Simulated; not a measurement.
Molecular dynamics, with input and output: AlH2ClF (part 1 of 5)

- system: AlH2ClF, multiplicity 2
- method: UKS revPBE-D4/cc-pVDZ

It belongs to a series of runs on one base structure; here: dynamics from the highest image of the converged band. Figures and captions count atoms from 1; the log counts them from 0 in places.

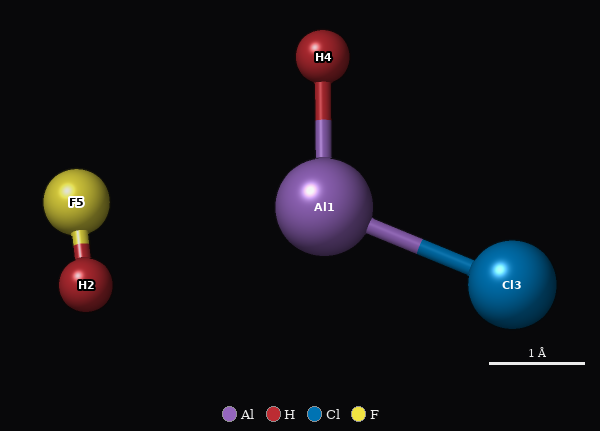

Figure 1. The structure as given in the input (ball-and-stick view, seen on its broad side; atoms are numbered from 1 in the order of the input). Sticks mark near contacts. Bond lengths as drawn: Al–Cl 2.18 Å, Al–H 1.62 Å and F–H 0.95 Å.

The input:
```yaml
crystal:
  periodic: [false, false, false]
  atoms:
    - { symbol: Al, position_ang: [0.322927, 0.043485, -0.028616] }
    - { symbol: H, position_ang: [0.325828, 0.168331, 2.643419] }
    - { symbol: Cl, position_ang: [1.735, -0.052046, -1.689771] }
    - { symbol: H, position_ang: [-1.226132, -0.083798, -0.481504] }
    - { symbol: F, position_ang: [-0.577422, -0.075973, 2.501472] }
magnetization:
  spin_polarized: true
  initial_magnetization: 1
basis:
  gaussian: { orbitals: cc-pVDZ }
hamiltonian:
  xc: revpbe
  dispersion: d4
md:
  timestep: 0.5
  n_steps: 200
  ensemble: nve
  temperature: 100.0
  initial_velocities: maxwell_boltzmann
  seed: 3685
```

Command:
```bash
dft run input.yaml --threads 1 --pin off --max-ram 2048MiB --backend cpu --events-out ev --progress --plain --runs-dir out
```

What the program printed:
```
Engine: dft, aarch64-unknown-linux-gnu
Functional definition: revPBE
  parameter kappa = 1.245
  parameter beta = 0.06672455060314922
  exchange = pbe_x(kappa = kappa, mu = beta*pi^2/3)
  correlation = pbe_c(beta = beta)
769 factors; their error is unknown
mean field evaluation 1: about -21862.6303 eV, gradient 2.3e1 eV
mean field evaluation 2: about -21858.2921 eV, gradient 4.2e1 eV
mean field evaluation 4: about -21864.8661 eV, gradient 8.6e-1 eV
mean field evaluation 8: about -21864.8735 eV, gradient 3.7e-2 eV
mean field evaluation 16: about -21864.8261 eV, gradient 1.5e-5 eV
mean field -21864.82606602 eV, -803.5175374148 hartree, gradient 1.5e-5 eV, S^2 0.752566; 0 other end points of the search recorded, 0 dependent functions left out
the calculation of the forces begins
reference -21864.82611413 eV, -803.5175391830 hartree; 21, 20 occupied and 39, 40 virtual orbitals, 769 factors
md step     0: t =     0.00 fs  T =   100.0 K  F+E_penalty+E_count = -21865.01618145 eV  E_kin = 0.038778 eV  conserved = -21864.97740345 eV  (28 SCF iters)
these checks for a lower state are left out or cut short: starts, cluster_reference, orbital_swaps, neighbouring_geometries, increment
769 factors; their error is unknown
mean field -21864.82251890 eV, -803.5174070607 hartree, gradient 5.8e-5 eV, S^2 0.752574; 0 other end points of the search recorded, 0 dependent functions left out
the calculation of the forces begins
reference -21864.82256705 eV, -803.5174088300 hartree; 21, 20 occupied and 39, 40 virtual orbitals, 769 factors
md step     1: t =     0.50 fs  T =    91.2 K  F+E_penalty+E_count = -21865.01264977 eV  E_kin = 0.035385 eV  conserved = -21864.97726523 eV  (28 SCF iters)
[... from here on the SCF iterations and repeated set-up lines of each step are left out, up to the last step ...]
md step     2: t =     1.00 fs  T =    71.8 K  F+E_penalty+E_count = -21865.00486706 eV  E_kin = 0.027830 eV  conserved = -21864.97703704 eV  (28 SCF iters)
md step     3: t =     1.50 fs  T =    50.2 K  F+E_penalty+E_count = -21864.99629173 eV  E_kin = 0.019473 eV  conserved = -21864.97681841 eV  (28 SCF iters)
md step     4: t =     2.00 fs  T =    35.2 K  F+E_penalty+E_count = -21864.99032156 eV  E_kin = 0.013642 eV  conserved = -21864.97667987 eV  (29 SCF iters)
md step     5: t =     2.50 fs  T =    32.2 K  F+E_penalty+E_count = -21864.98913871 eV  E_kin = 0.012482 eV  conserved = -21864.97665700 eV  (24 SCF iters)
md step     6: t =     3.00 fs  T =    42.2 K  F+E_penalty+E_count = -21864.99310557 eV  E_kin = 0.016351 eV  conserved = -21864.97675472 eV  (24 SCF iters)
md step     7: t =     3.50 fs  T =    61.2 K  F+E_penalty+E_count = -21865.00067871 eV  E_kin = 0.023730 eV  conserved = -21864.97694867 eV  (28 SCF iters)
md step     8: t =     4.00 fs  T =    81.6 K  F+E_penalty+E_count = -21865.00882469 eV  E_kin = 0.031643 eV  conserved = -21864.97718152 eV  (28 SCF iters)
md step     9: t =     4.50 fs  T =    94.4 K  F+E_penalty+E_count = -21865.01397126 eV  E_kin = 0.036608 eV  conserved = -21864.97736343 eV  (28 SCF iters)
md step    10: t =     5.00 fs  T =    93.0 K  F+E_penalty+E_count = -21865.01343934 eV  E_kin = 0.036045 eV  conserved = -21864.97739422 eV  (28 SCF iters)
md step    11: t =     5.50 fs  T =    76.7 K  F+E_penalty+E_count = -21865.00695929 eV  E_kin = 0.029739 eV  conserved = -21864.97722027 eV  (27 SCF iters)
md step    12: t =     6.00 fs  T =    52.8 K  F+E_penalty+E_count = -21864.99739025 eV  E_kin = 0.020487 eV  conserved = -21864.97690290 eV  (26 SCF iters)
md step    13: t =     6.50 fs  T =    33.7 K  F+E_penalty+E_count = -21864.98967936 eV  E_kin = 0.013055 eV  conserved = -21864.97662405 eV  (27 SCF iters)
md step    14: t =     7.00 fs  T =    29.7 K  F+E_penalty+E_count = -21864.98808732 eV  E_kin = 0.011515 eV  conserved = -21864.97657210 eV  (22 SCF iters)
md step    15: t =     7.50 fs  T =    42.9 K  F+E_penalty+E_count = -21864.99340281 eV  E_kin = 0.016619 eV  conserved = -21864.97678383 eV  (28 SCF iters)
md step    16: t =     8.00 fs  T =    65.2 K  F+E_penalty+E_count = -21865.00240312 eV  E_kin = 0.025292 eV  conserved = -21864.97711107 eV  (27 SCF iters)
md step    17: t =     8.50 fs  T =    84.3 K  F+E_penalty+E_count = -21865.01003117 eV  E_kin = 0.032680 eV  conserved = -21864.97735116 eV  (27 SCF iters)
md step    18: t =     9.00 fs  T =    90.4 K  F+E_penalty+E_count = -21865.01244064 eV  E_kin = 0.035047 eV  conserved = -21864.97739412 eV  (27 SCF iters)
md step    19: t =     9.50 fs  T =    81.2 K  F+E_penalty+E_count = -21865.00875105 eV  E_kin = 0.031493 eV  conserved = -21864.97725843 eV  (28 SCF iters)
md step    20: t =    10.00 fs  T =    61.5 K  F+E_penalty+E_count = -21865.00088285 eV  E_kin = 0.023848 eV  conserved = -21864.97703494 eV  (29 SCF iters)
md step    21: t =    10.50 fs  T =    39.7 K  F+E_penalty+E_count = -21864.99221960 eV  E_kin = 0.015399 eV  conserved = -21864.97682038 eV  (28 SCF iters)
md step    22: t =    11.00 fs  T =    24.3 K  F+E_penalty+E_count = -21864.98609345 eV  E_kin = 0.009410 eV  conserved = -21864.97668329 eV  (28 SCF iters)
md step    23: t =    11.50 fs  T =    20.6 K  F+E_penalty+E_count = -21864.98466283 eV  E_kin = 0.008004 eV  conserved = -21864.97665838 eV  (24 SCF iters)
md step    24: t =    12.00 fs  T =    29.8 K  F+E_penalty+E_count = -21864.98832235 eV  E_kin = 0.011571 eV  conserved = -21864.97675099 eV  (24 SCF iters)
md step    25: t =    12.50 fs  T =    48.1 K  F+E_penalty+E_count = -21864.99560956 eV  E_kin = 0.018671 eV  conserved = -21864.97693858 eV  (27 SCF iters)
md step    26: t =    13.00 fs  T =    68.1 K  F+E_penalty+E_count = -21865.00359092 eV  E_kin = 0.026424 eV  conserved = -21864.97716700 eV  (28 SCF iters)
md step    27: t =    13.50 fs  T =    81.0 K  F+E_penalty+E_count = -21865.00876259 eV  E_kin = 0.031412 eV  conserved = -21864.97735010 eV  (28 SCF iters)
md step    28: t =    14.00 fs  T =    80.0 K  F+E_penalty+E_count = -21865.00842644 eV  E_kin = 0.031037 eV  conserved = -21864.97738964 eV  (27 SCF iters)
md step    29: t =    14.50 fs  T =    64.3 K  F+E_penalty+E_count = -21865.00218171 eV  E_kin = 0.024953 eV  conserved = -21864.97722884 eV  (27 SCF iters)
md step    30: t =    15.00 fs  T =    40.7 K  F+E_penalty+E_count = -21864.99269656 eV  E_kin = 0.015776 eV  conserved = -21864.97692013 eV  (27 SCF iters)
md step    31: t =    15.50 fs  T =    21.1 K  F+E_penalty+E_count = -21864.98480028 eV  E_kin = 0.008164 eV  conserved = -21864.97663673 eV  (27 SCF iters)
md step    32: t =    16.00 fs  T =    16.2 K  F+E_penalty+E_count = -21864.98283233 eV  E_kin = 0.006264 eV  conserved = -21864.97656791 eV  (23 SCF iters)
md step    33: t =    16.50 fs  T =    28.6 K  F+E_penalty+E_count = -21864.98783825 eV  E_kin = 0.011076 eV  conserved = -21864.97676255 eV  (24 SCF iters)
md step    34: t =    17.00 fs  T =    51.0 K  F+E_penalty+E_count = -21864.99685377 eV  E_kin = 0.019769 eV  conserved = -21864.97708475 eV  (27 SCF iters)
md step    35: t =    17.50 fs  T =    71.1 K  F+E_penalty+E_count = -21865.00490079 eV  E_kin = 0.027567 eV  conserved = -21864.97733376 eV  (27 SCF iters)
md step    36: t =    18.00 fs  T =    78.9 K  F+E_penalty+E_count = -21865.00799952 eV  E_kin = 0.030607 eV  conserved = -21864.97739211 eV  (27 SCF iters)
md step    37: t =    18.50 fs  T =    71.6 K  F+E_penalty+E_count = -21865.00503022 eV  E_kin = 0.027761 eV  conserved = -21864.97726952 eV  (27 SCF iters)
md step    38: t =    19.00 fs  T =    53.3 K  F+E_penalty+E_count = -21864.99770175 eV  E_kin = 0.020650 eV  conserved = -21864.97705213 eV  (27 SCF iters)
md step    39: t =    19.50 fs  T =    32.1 K  F+E_penalty+E_count = -21864.98929195 eV  E_kin = 0.012456 eV  conserved = -21864.97683617 eV  (27 SCF iters)
md step    40: t =    20.00 fs  T =    16.6 K  F+E_penalty+E_count = -21864.98314684 eV  E_kin = 0.006455 eV  conserved = -21864.97669194 eV  (25 SCF iters)
md step    41: t =    20.50 fs  T =    12.6 K  F+E_penalty+E_count = -21864.98153361 eV  E_kin = 0.004877 eV  conserved = -21864.97665664 eV  (25 SCF iters)
md step    42: t =    21.00 fs  T =    21.3 K  F+E_penalty+E_count = -21864.98501032 eV  E_kin = 0.008272 eV  conserved = -21864.97673843 eV  (24 SCF iters)
md step    43: t =    21.50 fs  T =    39.6 K  F+E_penalty+E_count = -21864.99228540 eV  E_kin = 0.015367 eV  conserved = -21864.97691808 eV  (29 SCF iters)
md step    44: t =    22.00 fs  T =    60.4 K  F+E_penalty+E_count = -21865.00054869 eV  E_kin = 0.023403 eV  conserved = -21864.97714529 eV  (26 SCF iters)
md step    45: t =    22.50 fs  T =    74.7 K  F+E_penalty+E_count = -21865.00631255 eV  E_kin = 0.028976 eV  conserved = -21864.97733696 eV  (28 SCF iters)
md step    46: t =    23.00 fs  T =    75.7 K  F+E_penalty+E_count = -21865.00674476 eV  E_kin = 0.029351 eV  conserved = -21864.97739421 eV  (27 SCF iters)
md step    47: t =    23.50 fs  T =    61.7 K  F+E_penalty+E_count = -21865.00117735 eV  E_kin = 0.023925 eV  conserved = -21864.97725282 eV  (27 SCF iters)
md step    48: t =    24.00 fs  T =    38.8 K  F+E_penalty+E_count = -21864.99199706 eV  E_kin = 0.015045 eV  conserved = -21864.97695229 eV  (27 SCF iters)
md step    49: t =    24.50 fs  T =    18.8 K  F+E_penalty+E_count = -21864.98392875 eV  E_kin = 0.007272 eV  conserved = -21864.97665695 eV  (27 SCF iters)
md step    50: t =    25.00 fs  T =    12.7 K  F+E_penalty+E_count = -21864.98150589 eV  E_kin = 0.004944 eV  conserved = -21864.97656223 eV  (24 SCF iters)
md step    51: t =    25.50 fs  T =    24.3 K  F+E_penalty+E_count = -21864.98616868 eV  E_kin = 0.009433 eV  conserved = -21864.97673573 eV  (24 SCF iters)
md step    52: t =    26.00 fs  T =    47.0 K  F+E_penalty+E_count = -21864.99527423 eV  E_kin = 0.018218 eV  conserved = -21864.97705580 eV  (27 SCF iters)
md step    53: t =    26.50 fs  T =    68.5 K  F+E_penalty+E_count = -21865.00388242 eV  E_kin = 0.026563 eV  conserved = -21864.97731980 eV  (27 SCF iters)
md step    54: t =    27.00 fs  T =    78.4 K  F+E_penalty+E_count = -21865.00778874 eV  E_kin = 0.030391 eV  conserved = -21864.97739783 eV  (27 SCF iters)
md step    55: t =    27.50 fs  T =    72.9 K  F+E_penalty+E_count = -21865.00556685 eV  E_kin = 0.028278 eV  conserved = -21864.97728872 eV  (27 SCF iters)
md step    56: t =    28.00 fs  T =    55.8 K  F+E_penalty+E_count = -21864.99870527 eV  E_kin = 0.021630 eV  conserved = -21864.97707487 eV  (27 SCF iters)
md step    57: t =    28.50 fs  T =    35.0 K  F+E_penalty+E_count = -21864.99041327 eV  E_kin = 0.013559 eV  conserved = -21864.97685429 eV  (27 SCF iters)
md step    58: t =    29.00 fs  T =    19.1 K  F+E_penalty+E_count = -21864.98409993 eV  E_kin = 0.007399 eV  conserved = -21864.97670088 eV  (25 SCF iters)
md step    59: t =    29.50 fs  T =    14.2 K  F+E_penalty+E_count = -21864.98217280 eV  E_kin = 0.005518 eV  conserved = -21864.97665522 eV  (22 SCF iters)
md step    60: t =    30.00 fs  T =    22.2 K  F+E_penalty+E_count = -21864.98535317 eV  E_kin = 0.008625 eV  conserved = -21864.97672809 eV  (25 SCF iters)
md step    61: t =    30.50 fs  T =    40.2 K  F+E_penalty+E_count = -21864.99249051 eV  E_kin = 0.015588 eV  conserved = -21864.97690259 eV  (27 SCF iters)
md step    62: t =    31.00 fs  T =    61.2 K  F+E_penalty+E_count = -21865.00085458 eV  E_kin = 0.023724 eV  conserved = -21864.97713058 eV  (28 SCF iters)
md step    63: t =    31.50 fs  T =    76.4 K  F+E_penalty+E_count = -21865.00694287 eV  E_kin = 0.029613 eV  conserved = -21864.97733024 eV  (28 SCF iters)
md step    64: t =    32.00 fs  T =    78.4 K  F+E_penalty+E_count = -21865.00779739 eV  E_kin = 0.030396 eV  conserved = -21864.97740120 eV  (27 SCF iters)
md step    65: t =    32.50 fs  T =    65.2 K  F+E_penalty+E_count = -21865.00254251 eV  E_kin = 0.025269 eV  conserved = -21864.97727322 eV  (29 SCF iters)
md step    66: t =    33.00 fs  T =    42.3 K  F+E_penalty+E_count = -21864.99337103 eV  E_kin = 0.016394 eV  conserved = -21864.97697681 eV  (27 SCF iters)
md step    67: t =    33.50 fs  T =    21.4 K  F+E_penalty+E_count = -21864.98495950 eV  E_kin = 0.008288 eV  conserved = -21864.97667128 eV  (27 SCF iters)
md step    68: t =    34.00 fs  T =    14.0 K  F+E_penalty+E_count = -21864.98200496 eV  E_kin = 0.005447 eV  conserved = -21864.97655801 eV  (21 SCF iters)
md step    69: t =    34.50 fs  T =    24.5 K  F+E_penalty+E_count = -21864.98623056 eV  E_kin = 0.009512 eV  conserved = -21864.97671818 eV  (24 SCF iters)
md step    70: t =    35.00 fs  T =    46.8 K  F+E_penalty+E_count = -21864.99519653 eV  E_kin = 0.018158 eV  conserved = -21864.97703897 eV  (26 SCF iters)
md step    71: t =    35.50 fs  T =    68.7 K  F+E_penalty+E_count = -21865.00395667 eV  E_kin = 0.026642 eV  conserved = -21864.97731456 eV  (27 SCF iters)
md step    72: t =    36.00 fs  T =    79.2 K  F+E_penalty+E_count = -21865.00813375 eV  E_kin = 0.030728 eV  conserved = -21864.97740534 eV  (27 SCF iters)
md step    73: t =    36.50 fs  T =    74.3 K  F+E_penalty+E_count = -21865.00610430 eV  E_kin = 0.028801 eV  conserved = -21864.97730290 eV  (27 SCF iters)
md step    74: t =    37.00 fs  T =    57.1 K  F+E_penalty+E_count = -21864.99924735 eV  E_kin = 0.022159 eV  conserved = -21864.97708834 eV  (28 SCF iters)
md step    75: t =    37.50 fs  T =    35.9 K  F+E_penalty+E_count = -21864.99077657 eV  E_kin = 0.013914 eV  conserved = -21864.97686224 eV  (28 SCF iters)
md step    76: t =    38.00 fs  T =    19.3 K  F+E_penalty+E_count = -21864.98418286 eV  E_kin = 0.007481 eV  conserved = -21864.97670210 eV  (25 SCF iters)
md step    77: t =    38.50 fs  T =    13.7 K  F+E_penalty+E_count = -21864.98197737 eV  E_kin = 0.005326 eV  conserved = -21864.97665142 eV  (22 SCF iters)
md step    78: t =    39.00 fs  T =    21.2 K  F+E_penalty+E_count = -21864.98495999 eV  E_kin = 0.008237 eV  conserved = -21864.97672266 eV  (25 SCF iters)
md step    79: t =    39.50 fs  T =    39.0 K  F+E_penalty+E_count = -21864.99200611 eV  E_kin = 0.015107 eV  conserved = -21864.97689928 eV  (29 SCF iters)
md step    80: t =    40.00 fs  T =    59.9 K  F+E_penalty+E_count = -21865.00035303 eV  E_kin = 0.023221 eV  conserved = -21864.97713207 eV  (28 SCF iters)
md step    81: t =    40.50 fs  T =    75.0 K  F+E_penalty+E_count = -21865.00642538 eV  E_kin = 0.029089 eV  conserved = -21864.97733670 eV  (28 SCF iters)
md step    82: t =    41.00 fs  T =    76.8 K  F+E_penalty+E_count = -21865.00719259 eV  E_kin = 0.029783 eV  conserved = -21864.97740940 eV  (28 SCF iters)
md step    83: t =    41.50 fs  T =    63.1 K  F+E_penalty+E_count = -21865.00175803 eV  E_kin = 0.024480 eV  conserved = -21864.97727776 eV  (27 SCF iters)
md step    84: t =    42.00 fs  T =    39.7 K  F+E_penalty+E_count = -21864.99237512 eV  E_kin = 0.015401 eV  conserved = -21864.97697404 eV  (27 SCF iters)
md step    85: t =    42.50 fs  T =    18.5 K  F+E_penalty+E_count = -21864.98383271 eV  E_kin = 0.007169 eV  conserved = -21864.97666351 eV  (27 SCF iters)
md step    86: t =    43.00 fs  T =    11.2 K  F+E_penalty+E_count = -21864.98090177 eV  E_kin = 0.004349 eV  conserved = -21864.97655299 eV  (21 SCF iters)
md step    87: t =    43.50 fs  T =    22.0 K  F+E_penalty+E_count = -21864.98526262 eV  E_kin = 0.008540 eV  conserved = -21864.97672246 eV  (24 SCF iters)
md step    88: t =    44.00 fs  T =    44.6 K  F+E_penalty+E_count = -21864.99433468 eV  E_kin = 0.017283 eV  conserved = -21864.97705170 eV  (29 SCF iters)
md step    89: t =    44.50 fs  T =    66.3 K  F+E_penalty+E_count = -21865.00304130 eV  E_kin = 0.025713 eV  conserved = -21864.97732849 eV  (27 SCF iters)
md step    90: t =    45.00 fs  T =    76.3 K  F+E_penalty+E_count = -21865.00698204 eV  E_kin = 0.029569 eV  conserved = -21864.97741286 eV  (27 SCF iters)
md step    91: t =    45.50 fs  T =    70.5 K  F+E_penalty+E_count = -21865.00462787 eV  E_kin = 0.027327 eV  conserved = -21864.97730068 eV  (28 SCF iters)
md step    92: t =    46.00 fs  T =    52.7 K  F+E_penalty+E_count = -21864.99750839 eV  E_kin = 0.020430 eV  conserved = -21864.97707791 eV  (28 SCF iters)
md step    93: t =    46.50 fs  T =    31.3 K  F+E_penalty+E_count = -21864.98896791 eV  E_kin = 0.012120 eV  conserved = -21864.97684828 eV  (28 SCF iters)
md step    94: t =    47.00 fs  T =    15.1 K  F+E_penalty+E_count = -21864.98255550 eV  E_kin = 0.005865 eV  conserved = -21864.97669049 eV  (25 SCF iters)
md step    95: t =    47.50 fs  T =    10.6 K  F+E_penalty+E_count = -21864.98074669 eV  E_kin = 0.004099 eV  conserved = -21864.97664767 eV  (22 SCF iters)
md step    96: t =    48.00 fs  T =    19.3 K  F+E_penalty+E_count = -21864.98421744 eV  E_kin = 0.007487 eV  conserved = -21864.97673050 eV  (24 SCF iters)
md step    97: t =    48.50 fs  T =    38.0 K  F+E_penalty+E_count = -21864.99166104 eV  E_kin = 0.014742 eV  conserved = -21864.97691901 eV  (29 SCF iters)
md step    98: t =    49.00 fs  T =    59.2 K  F+E_penalty+E_count = -21865.00013240 eV  E_kin = 0.022974 eV  conserved = -21864.97715867 eV  (28 SCF iters)
md step    99: t =    49.50 fs  T =    73.8 K  F+E_penalty+E_count = -21865.00595843 eV  E_kin = 0.028599 eV  conserved = -21864.97735914 eV  (28 SCF iters)
md step   100: t =    50.00 fs  T =    74.2 K  F+E_penalty+E_count = -21865.00618499 eV  E_kin = 0.028771 eV  conserved = -21864.97741390 eV  (28 SCF iters)
md step   101: t =    50.50 fs  T =    59.2 K  F+E_penalty+E_count = -21865.00019914 eV  E_kin = 0.022943 eV  conserved = -21864.97725660 eV  (27 SCF iters)
md step   102: t =    51.00 fs  T =    35.3 K  F+E_penalty+E_count = -21864.99064214 eV  E_kin = 0.013706 eV  conserved = -21864.97693589 eV  (27 SCF iters)
md step   103: t =    51.50 fs  T =    15.2 K  F+E_penalty+E_count = -21864.98254595 eV  E_kin = 0.005912 eV  conserved = -21864.97663350 eV  (27 SCF iters)
md step   104: t =    52.00 fs  T =    10.3 K  F+E_penalty+E_count = -21864.98054547 eV  E_kin = 0.003991 eV  conserved = -21864.97655496 eV  (24 SCF iters)
md step   105: t =    52.50 fs  T =    23.4 K  F+E_penalty+E_count = -21864.98583354 eV  E_kin = 0.009076 eV  conserved = -21864.97675766 eV  (24 SCF iters)
md step   106: t =    53.00 fs  T =    47.0 K  F+E_penalty+E_count = -21864.99532251 eV  E_kin = 0.018225 eV  conserved = -21864.97709764 eV  (27 SCF iters)
md step   107: t =    53.50 fs  T =    68.1 K  F+E_penalty+E_count = -21865.00375918 eV  E_kin = 0.026401 eV  conserved = -21864.97735862 eV  (27 SCF iters)
md step   108: t =    54.00 fs  T =    76.2 K  F+E_penalty+E_count = -21865.00696922 eV  E_kin = 0.029555 eV  conserved = -21864.97741465 eV  (27 SCF iters)
md step   109: t =    54.50 fs  T =    68.5 K  F+E_penalty+E_count = -21865.00385474 eV  E_kin = 0.026577 eV  conserved = -21864.97727816 eV  (28 SCF iters)
md step   110: t =    55.00 fs  T =    49.7 K  F+E_penalty+E_count = -21864.99633058 eV  E_kin = 0.019287 eV  conserved = -21864.97704391 eV  (28 SCF iters)
md step   111: t =    55.50 fs  T =    28.7 K  F+E_penalty+E_count = -21864.98793397 eV  E_kin = 0.011117 eV  conserved = -21864.97681665 eV  (28 SCF iters)
```

Cost: a run of the revPBE-D4/cc-pVDZ dynamics calculation behind this (5 atoms in its input) needed 6.6 min (wall time) on one thread of Arm Neoverse V2, with a peak memory of 0.12 GiB. The host was shared, and the program was a development build.
